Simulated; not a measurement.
## Al(110): dipole of the cell against applied field, fitted and tested on a withheld row

System: Al(110), 9 Al in the cell. Cell as run: a = 4.050, b = 2.864, c = 29.455 Å, angles 90.0, 90.0, 90.0°, 9 atoms. From the study “How Al(110) screens a field”.

Method: plane-wave DFT, PBE, built-in PAW; screening of a field by a metal slab. The program's warnings: xc potential rough in thin density. The atoms are held at bulk positions with the tabulated experimental lattice constant.

Results; the value marked ? is withheld:

| applied field (V/Å) | dipole of the cell (e·Å) |
| --- | --- |
| -0.2 | -0.1879 |
| -0.1 | -0.0939 |
| -0.05 | -0.0470 |
| 0 | 0.0000 |
| 0.05 | 0.0470 |
| 0.1 | 0.0939 |
| 0.2 | 0.1879 |
| 0.4 | ? |

**Question.** Fit the rows given and predict the dipole of the cell at applied field = 0.4 V/Å.

**Law.** In a weak field the induced dipole is proportional to the field, so the points should lie on a straight line whose intercept is the permanent dipole. In symbols, p = c0 + c1 F, with dipole of the cell in e·Å.

**Fit.** Least squares on 7 rows: the means are -3.9651e-18 for F and 0 for the value; the sums about the means are Sxx = 0.105 and Sxy = 0.09864. So c1 = Sxy/Sxx = 0.939429 and c0 = 0 − c1 × (-3.9651e-18) = 0.

| applied field (V/Å) | computed | fit | computed − fit |
| --- | --- | --- | --- |
| -0.2 | -0.1879 | -0.18789 | -0.00001 |
| -0.1 | -0.0939 | -0.09394 | 0.00004 |
| -0.05 | -0.0470 | -0.04697 | -0.00003 |
| 0 | 0.0000 | 0.00000 | 0.00000 |
| 0.05 | 0.0470 | 0.04697 | 0.00003 |
| 0.1 | 0.0939 | 0.09394 | -0.00004 |
| 0.2 | 0.1879 | 0.18789 | 0.00001 |

The slope, 0.939 e Å²/V, is the response of the cell; times 14.40 eV Å it is a polarisability volume α of 13.5 Å³. Over the cell's area of 11.6 Å², 4πα/A = 14.7 Å, which in a slab model is d (1 − 1/ε).

**Prediction.** At applied field = 0.4 V/Å the law predicts 0.37577 e·Å. The computed value is 0.3761 e·Å, 0.00033 above the prediction (0.1 % of it). The row lies beyond the fitted rows, so this is an extrapolation. The miss is 11 times the rms residual of the fit, 0.00003.

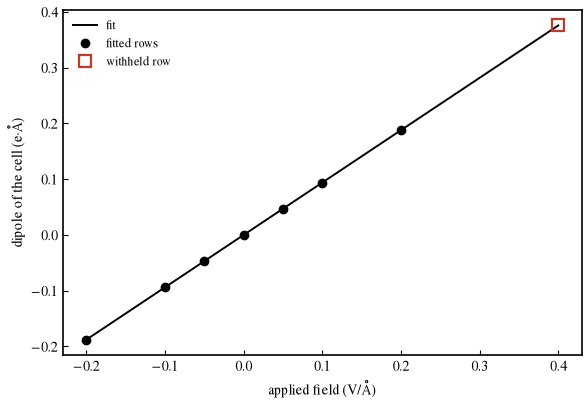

The rows, the fitted law and the withheld row.

Wall times in the study that this comes from, which may hold more runs than are used here (SCF, PBE, Al, 9 atoms, k-mesh 12×18×1, cutoff 420 eV): 8 runs, 35 to 43 s each, on 2 threads of Arm Neoverse V1, shared host.

[Hosts, paths, dates, database ids (printed as entryN), source tags and the programs' standing remarks are cut or masked in the printed files.]

[Maps of the electrostatic potential energy from the program leave out the sawtooth potential of an applied field or a dipole correction, so their vacuum need not be flat; planar profiles and work functions include it.]
